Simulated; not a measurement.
# λ, α²F and ρ(T) of NbZnPd in the AlB2 type

Wanted: the electron–phonon coupling λ, α²F(ω) and the phonon-limited resistivity of NbZnPd in the AlB2 type, on meshes from cheap to dear.

Calculated with an electronic-structure code; DFT PBE, scalar-relativistic, plane waves, PAW; PAW set soft_1.

The structure was built from a prototype and need not be the compound's stable phase.

## (1) Set-up

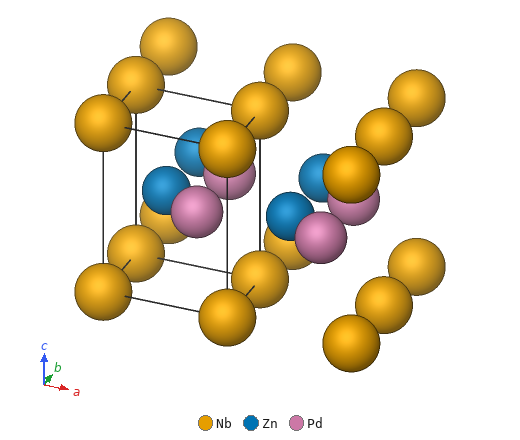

The cell as given, slightly off an axis (niobium orange, zinc blue, palladium pink). 2×2×1 cells are drawn. Some periodic images of atoms are drawn too.

## (2) Rough relaxation

The start is far from rest, so a relaxation with loose thresholds does the first part.

Contents of input.yaml:

```yaml
crystal:
  lattice:
    - [3.74629, 0.0, 0.0]
    - [-1.87314, 3.24438, 0.0]
    - [0.0, 0.0, 3.9336]
  atoms:
    - { symbol: Nb, position: [0.0, 0.0, 0.0] }
    - { symbol: Zn, position: [0.33333333, 0.66666667, 0.5] }
    - { symbol: Pd, position: [0.66666667, 0.33333333, 0.5] }
kpoints:
  mp_grid: { grid: [6, 6, 6] }
hamiltonian:
  xc: pbe
  pseudopotentials: { kind: paw, paw: { folder: soft_1 } }
scf:
  occupations: { method: gaussian, width: 0.1 }
output:
  forces: true
  stress: true
  eigenvalues: true
relax:
  adjacent_minimum: "off"
  f_tol: 0.05
  max_steps: 80
  cell: { stress_tol: 0.5 }
```

Launch:

```bash
$ dft run input.yaml --threads 4 --pin off --max-ram 12288MiB --backend cpu --events-out ev --progress --plain --runs-dir out
```

Numbers of over 12 decimals in the logs are rounded to 6 here.

Output:

```text
The last accepted step is kept in <dir> (removed where the run ends without a failure and the disk answers)
Engine: dft, aarch64-unknown-linux-gnu
Pseudopotentials: kind: paw
Pseudopotential: Nb, paw, valence charge 13, recommended cutoff 420 eV (normal), soft_1/Nb.paw
Pseudopotential: Zn, paw, valence charge 12, recommended cutoff 420 eV (normal), soft_1/Zn.paw
Pseudopotential: Pd, paw, valence charge 18, recommended cutoff 420 eV (normal), soft_1/Pd.paw
Functional definition: PBE
  parameter kappa = 0.804
  parameter beta = 0.066725
  exchange = pbe_x(kappa = kappa, mu = beta*pi^2/3)
  correlation = pbe_c(beta = beta)
Crystal: 3 atoms, lattice volume = 47.811 Å³
Basis set: ecut = 420 eV, 925 PW (Γ), exchange–correlation on 54×54×54 points (8 copies of the dense FFT grid, shifted against one another)
Bands: 26, of which v1, the nominal top of the filled ones, is band 22 counted from 1 (21 counted from 0)
Symmetry: 12 space group operations
Space group: P-6m2 (ITA 187), of the structure as read, at distance tolerance 3.6e-5 Å
k-points: 28 of 216 (time reversal used)
Non-local potential: Nb, projectors of the file, l = 0: 3, l = 1: 2, l = 2: 2, l = 3: 1
Non-local potential: Zn, projectors of the file, l = 0: 2, l = 1: 2, l = 2: 3, l = 3: 1
Non-local potential: Pd, projectors of the file, l = 0: 2, l = 1: 2, l = 2: 2, l = 3: 1
PAW form: soft (Blöchl's): semilocal exchange-correlation on the pseudo side does not see the compensation charge
PAW one-centre angular grid: Nb, 590 points (default); XC on 64 Gauss nodes
PAW one-centre angular grid: Zn, 590 points (default); XC on 64 Gauss nodes
PAW one-centre angular grid: Pd, 590 points (default); XC on 64 Gauss nodes
Initial density: superposition of atomic densities (chi_scale 0.1, normalization cell, long waves kept (reshape's long-wave potential 0.00 eV rms))
Initial wavefunctions: pseudopotential atomic-orbital guess
Functional: x = pbe(κ = 0.804, μ = 0.219515), c = pbe(β = 0.066725)
SCF iter   1: F=—  HF=-14849.643568 eV  |F-HF|=—  |Δ(HF+E_count)|=         —  Δρ=3.04e-1  dr2=7.29e1  ethr=3.10e-3  ⟨swp⟩=4.9  Hψ=3033  notcnv=0
preconditioner: auto → Kerker (q_TF=auto, 2.680 Å⁻¹)  [metal: Δε(μ)=0.054 eV  Ē_g=7.011 eV  σ=0.100 eV  W_gap=0.30  n_scr=20 (ndim 8)  ℏωp=27.9 eV  f_vac=0.000  D(μ)=4.87/eV (n_scr^D=70)]
SCF iter   2: F=—  HF=-14844.027014 eV  |F-HF|=—  |Δ(HF+E_count)|=    5.62e0  Δρ=1.42e-1  dr2=1.76e1  ethr=3.10e-3  ⟨swp⟩=2.9  Hψ=1745  notcnv=0  defer=2
SCF iter   3: F=—  HF=-14842.250022 eV  |F-HF|=—  |Δ(HF+E_count)|=    1.78e0  Δρ=3.59e-2  dr2=1.53e0  ethr=3.10e-3  ⟨swp⟩=2.0  Hψ=1319  notcnv=0  defer=2
SCF iter   4: F=—  HF=-14842.062394 eV  |F-HF|=—  |Δ(HF+E_count)|=   1.88e-1  Δρ=1.37e-2  dr2=1.04e-1  ethr=3.10e-3  ⟨swp⟩=2.0  Hψ=1048  notcnv=0  defer=2
SCF iter   5: F=—  HF=-14842.051104 eV  |F-HF|=—  |Δ(HF+E_count)|=   1.13e-2  Δρ=9.61e-3  dr2=2.12e-2  ethr=2.41e-4  ⟨swp⟩=2.0  Hψ=1227  notcnv=0  defer=2
SCF iter   6: F=—  HF=-14842.040518 eV  |F-HF|=—  |Δ(HF+E_count)|=   1.06e-2  Δρ=1.90e-3  dr2=3.83e-3  ethr=4.93e-5  ⟨swp⟩=2.0  Hψ=1394  notcnv=0  defer=2
SCF iter   7: F=—  HF=-14842.040020 eV  |F-HF|=—  |Δ(HF+E_count)|=   4.98e-4  Δρ=6.65e-4  dr2=2.06e-4  ethr=8.92e-6  ⟨swp⟩=2.1  Hψ=967  notcnv=0  defer=2
SCF iter   8: F=—  HF=-14842.039989 eV  |F-HF|=—  |Δ(HF+E_count)|=   3.08e-5  Δρ=1.15e-4  dr2=6.30e-6  ethr=4.79e-7  ⟨swp⟩=2.2  Hψ=1035  notcnv=0  defer=2
SCF iter   9: F=—  HF=-14842.039995 eV  |F-HF|=—  |Δ(HF+E_count)|=   5.42e-6  Δρ=5.34e-5  dr2=1.30e-6  ethr=1.46e-8  ⟨swp⟩=2.0  Hψ=1117  notcnv=0  defer=2
SCF iter  10: F=-14842.039994 eV  HF=-14842.039994 eV  |F-HF|=2.30e-8  |Δ(HF+E_count)|=   2.22e-7  Δρ=1.30e-5  dr2=8.22e-8  ethr=2.33e-10  ⟨swp⟩=3.7  Hψ=3225  notcnv=0
SCF 1 converged in 10 iterations: F = -14842.039994 eV  dr2 = 8.22e-8
  greatest PAW one-centre occupation: 1.000 electrons in one spin orbital (limit 2), on the Pd atom at site 2 (counted from 0), in its partial waves of l = 0
relax step   1: F+E_penalty+E_count = -14842.03999442 eV  Δ(F+E_penalty+E_count) = +0.000e0 eV  max|allowed force component| = 2.051e-16 eV/Å  Δτ_max = 0.0000 Å  P = +25.839 GPa  Ω = 47.811 Å³  (10 SCF iters, dr2 threshold 1.00e-7 eV, accepted)
Crystal: 3 atoms, lattice volume = 51.704 Å³
Basis set: ecut = 420 eV, 1033 PW (Γ), exchange–correlation on 54×54×54 points (8 copies of the dense FFT grid, shifted against one another)
Initial density: handed on by an earlier stage of this run
Initial wavefunctions: those handed on with the density
iter 1 solved again at ethr=4.34e-4 eV; its pass at ethr=3.10e-3 eV (dr2=1.87e-1 eV) is discarded
SCF iter   1: F=—  HF=-14842.968370 eV  |F-HF|=—  |Δ(HF+E_count)|=         —  Δρ=1.42e-2  dr2=1.89e-1  ethr=4.34e-4  ⟨swp⟩=1.0  Hψ=4172  notcnv=0
preconditioner: auto → Kerker (q_TF=auto, 2.646 Å⁻¹)  [metal: Δε(μ)=0.030 eV  Ē_g=6.497 eV  σ=0.100 eV  W_gap=0.17  n_scr=20 (ndim 8)  ℏωp=26.8 eV  f_vac=0.000  D(μ)=6.80/eV (n_scr^D=82)]
SCF iter   2: F=—  HF=-14842.947486 eV  |F-HF|=—  |Δ(HF+E_count)|=   2.09e-2  Δρ=7.04e-3  dr2=4.71e-2  ethr=4.34e-4  ⟨swp⟩=1.0  Hψ=729  notcnv=0
SCF iter   3: F=—  HF=-14842.940123 eV  |F-HF|=—  |Δ(HF+E_count)|=   7.36e-3  Δρ=2.12e-3  dr2=2.65e-3  ethr=1.10e-4  ⟨swp⟩=2.2  Hψ=967  notcnv=0
SCF iter   4: F=—  HF=-14842.939747 eV  |F-HF|=—  |Δ(HF+E_count)|=   3.75e-4  Δρ=1.69e-3  dr2=8.25e-4  ethr=6.17e-6  ⟨swp⟩=2.0  Hψ=1186  notcnv=0
SCF iter   5: F=—  HF=-14842.939379 eV  |F-HF|=—  |Δ(HF+E_count)|=   3.69e-4  Δρ=3.37e-4  dr2=7.79e-5  ethr=1.92e-6  ⟨swp⟩=2.0  Hψ=1146  notcnv=0
SCF iter   6: F=—  HF=-14842.939348 eV  |F-HF|=—  |Δ(HF+E_count)|=   3.05e-5  Δρ=6.94e-5  dr2=2.94e-6  ethr=1.81e-7  ⟨swp⟩=2.1  Hψ=983  notcnv=0
SCF iter   7: F=-14842.939348 eV  HF=-14842.939348 eV  |F-HF|=4.17e-8  |Δ(HF+E_count)|=   1.39e-7  Δρ=1.58e-5  dr2=1.35e-7  ethr=6.98e-10  ⟨swp⟩=4.3  Hψ=3562  notcnv=0
SCF 2 converged in 7 iterations: F = -14842.939348 eV  dr2 = 1.35e-7
  greatest PAW one-centre occupation: 0.999 electrons in one spin orbital (limit 2), on the Pd atom at site 2 (counted from 0), in its partial waves of l = 0
relax step   2: F+E_penalty+E_count = -14842.93934819 eV  Δ(F+E_penalty+E_count) = -8.994e-1 eV  max|allowed force component| = 9.869e-17 eV/Å  Δτ_max = 0.0000 Å  P = +5.621 GPa  Ω = 51.704 Å³  energy of the carried Pulay correction = -1.691e-3 eV  (7 SCF iters, dr2 threshold 3.00e-7 eV, accepted)
Crystal: 3 atoms, lattice volume = 51.669 Å³
Basis set: ecut = 420 eV, 997 PW (Γ), exchange–correlation on 54×54×54 points (8 copies of the dense FFT grid, shifted against one another)
[...]
[... from here on, the SCF cycles and remarks between the steps are left out ...]
relax step   4: F+E_penalty+E_count = -14843.86511980 eV  Δ(F+E_penalty+E_count) = -4.256e-1 eV  max|allowed force component| = 1.257e-16 eV/Å  Δτ_max = 0.0000 Å  P = -0.241 GPa  Ω = 50.802 Å³  energy of the carried Pulay correction = -1.274e-3 eV  (7 SCF iters, dr2 threshold 3.00e-7 eV, accepted)
relax step   5: F+E_penalty+E_count = -14844.24488732 eV  Δ(F+E_penalty+E_count) = -3.798e-1 eV  max|allowed force component| = 9.984e-17 eV/Å  Δτ_max = 0.0000 Å  P = -0.138 GPa  Ω = 49.506 Å³  energy of the carried Pulay correction = -6.963e-4 eV  (7 SCF iters, dr2 threshold 3.00e-7 eV, accepted)
relax step   6: F+E_penalty+E_count = -14844.60593432 eV  Δ(F+E_penalty+E_count) = -3.610e-1 eV  max|allowed force component| = 9.406e-17 eV/Å  Δτ_max = 0.0000 Å  P = +0.599 GPa  Ω = 48.037 Å³  energy of the carried Pulay correction = -2.600e-5 eV  (7 SCF iters, dr2 threshold 3.00e-7 eV, accepted)
relax step   7: F+E_penalty+E_count = -14844.94436537 eV  Δ(F+E_penalty+E_count) = -3.384e-1 eV  max|allowed force component| = 4.163e-17 eV/Å  Δτ_max = 0.0000 Å  P = +2.137 GPa  Ω = 46.517 Å³  energy of the carried Pulay correction = +6.889e-4 eV  (7 SCF iters, dr2 threshold 3.00e-7 eV, accepted)
relax step   8: F+E_penalty+E_count = -14845.11255568 eV  Δ(F+E_penalty+E_count) = -1.682e-1 eV  max|allowed force component| = 3.392e-17 eV/Å  Δτ_max = 0.0000 Å  P = +3.121 GPa  Ω = 45.533 Å³  energy of the carried Pulay correction = +1.170e-3 eV  (6 SCF iters, dr2 threshold 3.00e-7 eV, accepted)
relax step   9: F+E_penalty+E_count = -14845.11766680 eV  Δ(F+E_penalty+E_count) = -5.111e-3 eV  max|allowed force component| = 3.084e-17 eV/Å  Δτ_max = 0.0000 Å  P = -1.323 GPa  Ω = 46.580 Å³  energy of the carried Pulay correction = +6.766e-4 eV  (7 SCF iters, dr2 threshold 3.00e-7 eV, accepted)
relax step  10: F+E_penalty+E_count = -14845.11919678 eV  Δ(F+E_penalty+E_count) = -1.530e-3 eV  max|allowed force component| = 6.785e-17 eV/Å  Δτ_max = 0.0000 Å  P = +0.112 GPa  Ω = 46.234 Å³  energy of the carried Pulay correction = +8.381e-4 eV  (6 SCF iters, dr2 threshold 3.00e-7 eV, accepted)
relax step  11: F+E_penalty+E_count = -14845.17349295 eV  Δ(F+E_penalty+E_count) = -5.430e-2 eV  max|allowed force component| = 8.327e-17 eV/Å  Δτ_max = 0.0000 Å  P = +2.172 GPa  Ω = 46.234 Å³  stress off target by 3.18e0 GPa  SCF on the basis re-selected at this cell (its energy is not comparable with the rows above)  (7 SCF iters)
relax step  12: F+E_penalty+E_count = -14845.18073229 eV  Δ(F+E_penalty+E_count) = -7.239e-3 eV  max|allowed force component| = 7.787e-17 eV/Å  Δτ_max = 0.0000 Å  P = +0.416 GPa  Ω = 46.718 Å³  energy of the carried Pulay correction = -2.315e-4 eV  (6 SCF iters, dr2 threshold 3.00e-7 eV, accepted)
relax step  13: F+E_penalty+E_count = -14845.18098844 eV  Δ(F+E_penalty+E_count) = -2.562e-4 eV  max|allowed force component| = 5.320e-17 eV/Å  Δτ_max = 0.0000 Å  P = +0.025 GPa  Ω = 46.832 Å³  energy of the carried Pulay correction = -2.862e-4 eV  (6 SCF iters, dr2 threshold 3.00e-7 eV, accepted)
iter 1 solved again at ethr=4.94e-7 eV; its pass at ethr=3.10e-3 eV (dr2=2.12e-4 eV) is discarded
SCF iter   1: F=—  HF=-14845.181163 eV  |F-HF|=—  |Δ(HF+E_count)|=         —  Δρ=3.16e-4  dr2=1.16e-6  ethr=4.94e-7  ⟨swp⟩=2.8  Hψ=4928  notcnv=0
preconditioner: auto → none  [metal: Δε(μ)=0.031 eV  Ē_g=7.105 eV  σ=0.100 eV  W_gap=0.18  n_scr=8 (ndim 8)  ℏωp=28.2 eV  f_vac=0.000  D(μ)=1.14/eV (n_scr^D=6)]
SCF iter   2: F=—  HF=-14845.181243 eV  |F-HF|=—  |Δ(HF+E_count)|=   8.00e-5  Δρ=1.61e-4  dr2=4.87e-7  ethr=2.69e-9  ⟨swp⟩=2.0  Hψ=1068  notcnv=0
SCF iter   3: F=—  HF=-14845.181273 eV  |F-HF|=—  |Δ(HF+E_count)|=   3.02e-5  Δρ=3.42e-5  dr2=2.59e-7  ethr=1.13e-9  ⟨swp⟩=2.0  Hψ=1031  notcnv=0
iter 4 did not close the SCF: its close was put off for the readings that it lacked (scf_convergence_deferred on its scf_iter line)
SCF iter   4: F=-14845.181273 eV  HF=-14845.181273 eV  |F-HF|=1.14e-8  |Δ(HF+E_count)|=   1.39e-7  Δρ=3.21e-6  dr2=5.41e-10  ethr=6.02e-10  ⟨swp⟩=2.0  Hψ=941  notcnv=0
iter 5 did not close the SCF: its close was put off for the readings that it lacked (scf_convergence_deferred on its scf_iter line)
SCF iter   5: F=-14845.181273 eV  HF=-14845.181273 eV  |F-HF|=2.00e-11  |Δ(HF+E_count)|=   1.13e-8  Δρ=3.90e-7  dr2=6.76e-11  ethr=1.26e-12  ⟨swp⟩=2.1  Hψ=1106  notcnv=0
SCF iter   6: F=-14845.181273 eV  HF=-14845.181273 eV  |F-HF|=3.64e-12  |Δ(HF+E_count)|=  4.73e-11  Δρ=1.09e-7  dr2=3.49e-12  ethr=1.00e-12  ⟨swp⟩=2.0  Hψ=1930  notcnv=0
SCF 14 converged in 6 iterations: F = -14845.181273 eV  dr2 = 3.49e-12
relax step  14: F+E_penalty+E_count = -14845.18127325 eV  Δ(F+E_penalty+E_count) = -2.848e-4 eV  max|allowed force component| = 3.739e-17 eV/Å  Δτ_max = 0.0000 Å  P = +0.020 GPa  Ω = 46.832 Å³  stress off target by 4.20e-2 GPa  SCF on the basis re-selected at this cell (its energy is not comparable with the rows above)  (6 SCF iters)
basis re-selected at this cell: Δ(F+E_penalty+E_count) = -2.848e-4 eV, ΔP = -0.005 GPa vs the last step (what re-selecting the basis moved, of the pressure what is left beyond the Pulay correction that the steps carried, after the strain that the cell walked since its last selection, with what the two solves' SCF thresholds leave and, on support functions, any second-order correction that the steps lacked; it is no m [...]
SCF converged after 6 iterations
Free energy (F): -14845.181273 eV
Harris-Foulkes:  -14845.181273 eV  (|F-HF|=3.64e-12)
Internal energy: -14845.175553 eV  (E = F + TS)
E sigma→0 (E₀):  -14845.178413 eV
Entropy (-TS):   -0.005721 eV (-1.907 meV/atom)
Fermi energy:    16.922177 eV
--- Per-component energies (eV) ---
  E_band       = -165.993841
  E_kinetic    = 968.521358
  E_local      = -4420.586522  (includes V_loc(G=0)·N_el)
  E_nonlocal   = 1278.872646
  E_hartree    = 1696.972002
  E_xc         = -384.075169
  E_vxc        = -428.790481  (∫ρ·V_xc dr)
  E_paw        = -8786.733784  (= ΣΔE_a)
  E_vpaw       = -957.954924  (= ΣTr[D̂ρ^β])
  E_aug_tail   = 0.000035  (compensation charges beyond the density's cutoff)
  E_ewald      = -5198.146119
  E_smearing   = -0.005721  (= −TS)
  E_closure    = 0.000000  (closes the sum)
  Σ components = -14845.181273   (vs F -14845.181273, Δ=0.00e0)
--- Forces (eV/Å), atoms counted from 1 ---
  atom   1  Nb     0.00000000     0.00000000     0.00000000
  atom   2  Zn    -0.00000000    -0.00000000     0.00000000
  atom   3  Pd     0.00000000    -0.00000000     0.00000000
  max |Σ_I F_I| component: 5.44e-17 eV/Å
--- Stress (GPa, compression-positive) ---
        0.008428      -0.000000       0.000000
       -0.000000       0.008428       0.000000
        0.000000       0.000000       0.041997
  P = ⅓ Tr σ = 0.0196 GPa (0.196 kbar)
--- Band table (eV; the first three rows and the last of 28) ---
  k-point 0: bands = [... 18 lower, 14.9010, 15.0382, 15.2533, 15.2533, 20.2430, 20.2430, 20.6597, 22.5224]
  k-point 1: bands = [... 18 lower, 13.9838, 16.2159, 16.2858, 16.2858, 18.8552, 18.8552, 20.9426, 24.1503]
  k-point 2: bands = [... 18 lower, 14.1293, 17.3560, 17.3560, 17.9545, 17.9545, 18.1911, 21.7564, 22.2768]
  k-point 27: bands = [... 18 lower, 14.2063, 15.8934, 16.8630, 16.9074, 18.6463, 20.1314, 20.6254, 20.8743]
--- Relaxed structure (12 steps of the walk, 12 accepted, 2 SCFs on fresh bases) ---
  F+E_penalty+E_count = -14845.18127325 eV   max|allowed force component| = 3.739e-17 eV/Å   (the final SCF, on the basis selected at the relaxed cell)
  cell:  # Å, volume = 46.8315 Å³
    - [4.460944, -3.437438439817268e-6, 0.0]
    - [-2.230469, 3.863293, 0.0]
    - [0.0, 0.0, 2.717404]
  atoms:
    - { symbol: Nb, position: [0, 0, 0.0] }
    - { symbol: Zn, position: [0.333333, 0.666667, 0.5] }
    - { symbol: Pd, position: [0.666667, 0.333333, 0.5] }
```

It took 19 s on 4 threads of Arm Neoverse V1, shared host; peak memory 0.36 GiB; 69 s of CPU time.

Relaxation path:

| step | energy less that of the first step (eV) | largest force component (eV/Å) | pressure (GPa) | volume (Å³) |
| --- | --- | --- | --- | --- |
| 1 | 0.0000 | 0.0000 | 25.84 | 47.81 |
| 2 | -0.8994 | 0.0000 | 5.62 | 51.70 |
| 3 | -1.3995 | 0.0000 | 1.26 | 51.67 |
| 4 | -1.8251 | 0.0000 | -0.24 | 50.80 |
| 5 | -2.2049 | 0.0000 | -0.14 | 49.51 |
| 6 | -2.5659 | 0.0000 | 0.60 | 48.04 |
| 7 | -2.9044 | 0.0000 | 2.14 | 46.52 |
| 8 | -3.0726 | 0.0000 | 3.12 | 45.53 |
| 9 | -3.0777 | 0.0000 | -1.32 | 46.58 |
| 10 | -3.0792 | 0.0000 | 0.11 | 46.23 |
| 11* | -3.1335 | 0.0000 | 2.17 | 46.23 |
| 12 | -3.1407 | 0.0000 | 0.42 | 46.72 |
| 13 | -3.1410 | 0.0000 | 0.02 | 46.83 |
| 14* | -3.1413 | 0.0000 | 0.02 | 46.83 |

Relaxation steps marked * repeat the geometry before them on a plane-wave basis chosen anew for their cell, so energy and pressure can jump there.

The run keeps the 12 symmetry operations that it works with, so distortions that break them were not tested.

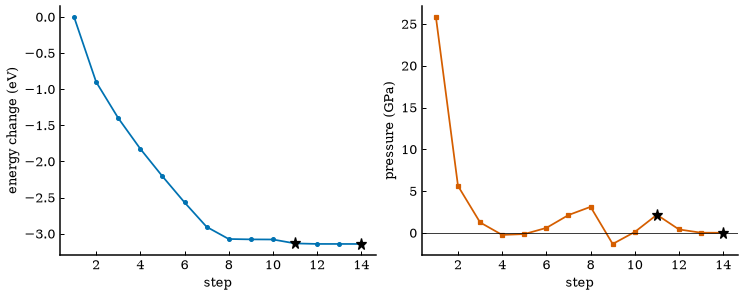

Energy and pressure along the relaxation. Stars mark steps on a basis chosen anew.

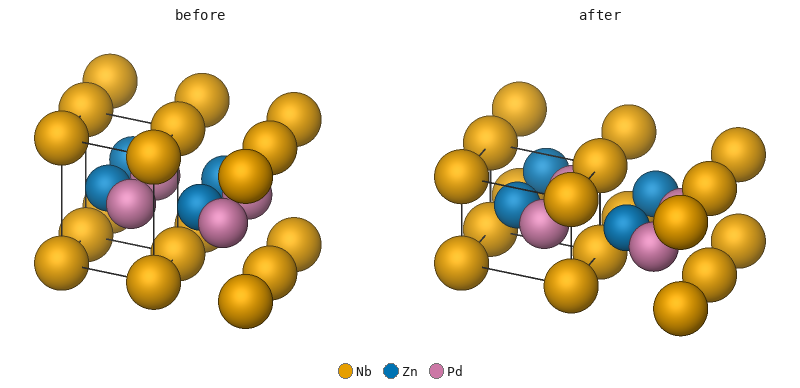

The structure before and after the relaxation, drawn at the same scale.

```csv
cell as run,before,after,change
a (Å),3.746,4.461,+19.1 %
b (Å),3.746,4.461,+19.1 %
c (Å),3.934,2.717,-30.9 %
volume (Å³/atom),15.94,15.61,-2.0 %
```

Final coordinates:

```xyz
3
Lattice="4.4609 0.0000 0.0000 -2.2305 3.8633 0.0000 0.0000 0.0000 2.7174" Properties=species:S:1:pos:R:3 pbc="T T T"
Nb    0.0000    0.0000    0.0000
Zn    0.0000    2.5755    1.3587
Pd    2.2305    1.2878    1.3587
```

Numbers from this step:

* pressure: 0.01962 GPa
* volume per atom: 15.61 Å³/atom
* metallic on mesh: yes
* gap on the k-mesh: 0 eV

The largest force is now zero by symmetry and the largest stress component 0.042 GPa.

## (3) Relaxation

The structure is brought to rest under this functional.

input.yaml, the sections that differ from step 2:

```yaml
crystal:
  lattice:
    - [4.4609441982, -3.4374e-06, 0.0]
    - [-2.2304691222, 3.8632927192, 0.0]
    - [0.0, 0.0, 2.7174041362]
  atoms:
    - { symbol: Nb, position: [0.0, 0.0, 0.0] }
    - { symbol: Zn, position: [0.3333333333, 0.6666666667, 0.5] }
    - { symbol: Pd, position: [0.6666666667, 0.3333333333, 0.5] }
kpoints:
  mp_grid: { grid: [9, 9, 10] }
relax:
  adjacent_minimum: "off"
  f_tol: 0.005
  max_steps: 80
  cell: { stress_tol: 0.05 }
# hamiltonian, scf, output: as in step 2
```

Output:

```text
[the first part of the log is left out]
  E_vxc        = -428.685599  (∫ρ·V_xc dr)
  E_paw        = -8786.658640  (= ΣΔE_a)
  E_vpaw       = -957.839650  (= ΣTr[D̂ρ^β])
  E_aug_tail   = 0.000026  (compensation charges beyond the density's cutoff)
  E_ewald      = -5195.134251
  E_smearing   = -0.010127  (= −TS)
  E_closure    = 0.000000  (closes the sum)
  Σ components = -14845.145318   (vs F -14845.145318, Δ=0.00e0)
[...]
--- Stress (GPa, compression-positive) ---
       -0.000078       0.000000       0.000000
        0.000000      -0.000078       0.000000
        0.000000       0.000000      -0.005771
  P = ⅓ Tr σ = -0.0020 GPa (-0.020 kbar)
--- Band table (eV; the first three rows and the last of 72) ---
[...]
--- Relaxed structure (4 steps of the walk, 4 accepted, 1 SCFs on fresh bases) ---
[...]
cell:  # Å, volume = 46.9087 Å³
    - [4.446398, -3.4262050457456616e-6, 0.0]
    - [-2.223196, 3.850695, 0.0]
    - [0.0, 0.0, 2.739722]
  atoms:
    - { symbol: Nb, position: [0, 0, 0.0] }
    - { symbol: Zn, position: [0.333333, 0.666667, 0.500000] }
    - { symbol: Pd, position: [0.666667, 0.333333, 0.500000] }
```

Elapsed: 15 s, on 4 threads; peak memory 0.43 GiB.

Relaxation path:

| step | energy less that of the first step (eV) | largest force component (eV/Å) | pressure (GPa) | volume (Å³) |
| --- | --- | --- | --- | --- |
| 1 | 0.0000 | 0.0000 | 0.33 | 46.83 |
| 2 | -0.0027 | 0.0000 | -0.49 | 47.05 |
| 3 | -0.0030 | 0.0000 | 0.28 | 46.83 |
| 4 | -0.0031 | 0.0000 | 0.00 | 46.91 |
| 5 | -0.0031 | 0.0000 | 0.00 | 46.91 |

The log counts 1 steps on a newly chosen plane-wave basis, not all of them marked here; energy and pressure can jump at such steps.

```
conventional cell, symmetrised  before  after  change
                         a (Å)   4.461  4.446  -0.3 %
                         b (Å)   4.461  4.446  -0.3 %
                         c (Å)   2.717  2.740  +0.8 %
              volume (Å³/atom)   15.61  15.64  +0.2 %
```

Final coordinates:

```
Nb Zn Pd
1.0
     4.44640    0.00000    0.00000
    -2.22320    3.85070    0.00000
     0.00000    0.00000    2.73972
Nb Zn Pd
1 1 1
Direct
  0.00000 0.00000 0.00000
  0.33333 0.66667 0.50000
  0.66667 0.33333 0.50000
```

Numbers from this step:

| Property | Result |
| --- | --- |
| pressure | -0.001975 GPa |
| volume per atom | 15.64 Å³/atom |

The largest force is now zero by symmetry and the largest stress component 0.0058 GPa.

[end of part 1 of 4]

[Logs are printed without paths, hosts, clocks, repeated set-up lines and the standing remarks that a program may print on its own settings, such as how far it seeks lower states.]

[Hosts, paths, dates, database ids (printed as entryN), source tags and the programs' standing remarks are cut or masked in the printed files.]
